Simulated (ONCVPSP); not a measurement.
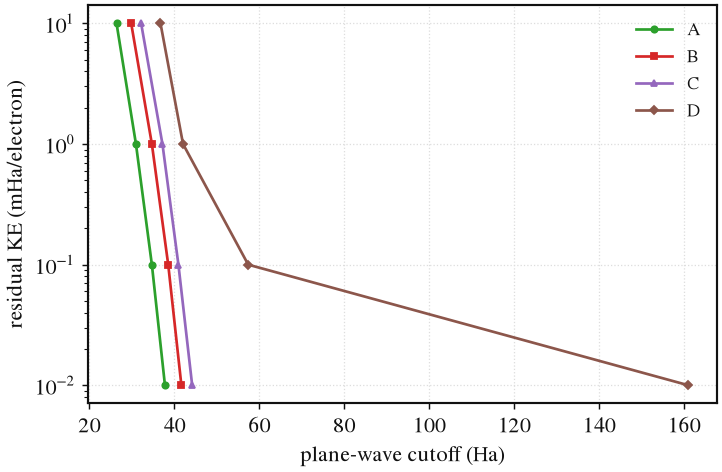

The residual kinetic energy of the 5f5/2 wave for 4 variants of one potential.

Base settings:

* Element: Cf (Z = 98)
* Generator: ONCVPSP 4.0.1
* Type: optimised norm-conserving Vanderbilt (ONCV)
* Functional: PBE
* Relativity: fully relativistic
* Frozen core: [Xe] 4f14 5d10
* Valence charge: 20
* Reference configuration: 5f9.5 6s2 6p6 6d0.5 7s2
* Partial waves: 6s+7s: rc 2.15 bohr, ncon 3, nbas 6, qcut 6.2 1/bohr, 2 projectors; 6p: rc 2.00 bohr, ncon 4, nbas 8, qcut 6.9 1/bohr, 2 projectors, debl 2 Ha; 6d: rc 3.80 bohr, ncon 3, nbas 8, qcut 4.7 1/bohr, 2 projectors, debl 0.5 Ha; 5f: rc 1.55 bohr, ncon 3, nbas 7, qcut 9.6 1/bohr, 2 projectors, debl 1.4 Ha
* Local potential: polynomial inside 1.25 bohr (lpopt 2, dvloc0 2 Ha)
* Core correction: Teter function, fcfact 5.5, rcfact 1

The variants differ in the radius of the f channel: 1.50 bohr, 1.78 bohr, 2.00 bohr, 2.26 bohr. Which curve belongs to which value?

Answer. A: 2.26 bohr; B: 2.00 bohr; C: 1.78 bohr; D: 1.50 bohr.

What did the other tests of these runs give?

Answer. A: loose cutoff 31 Ha; bound ghosts flagged d5/2; 1 of 4 tests not solved. B: loose cutoff 35 Ha; bound ghosts flagged d5/2; 1 of 4 tests not solved. C: loose cutoff 37 Ha; bound ghosts flagged d5/2; 1 of 4 tests not solved. D: loose cutoff 42 Ha; bound ghosts flagged d5/2; 1 of 4 tests not solved. The loose cutoff is the first of the cutoffs at which the residual kinetic energy of the hardest occupied pseudo-wave falls to 1 and 0.1 mHa per electron.

Time and hardware: 5 timed runs behind this needed 8.5 to 9.1 s of wall time each (median 8.6 s), on one thread (processor not recorded).
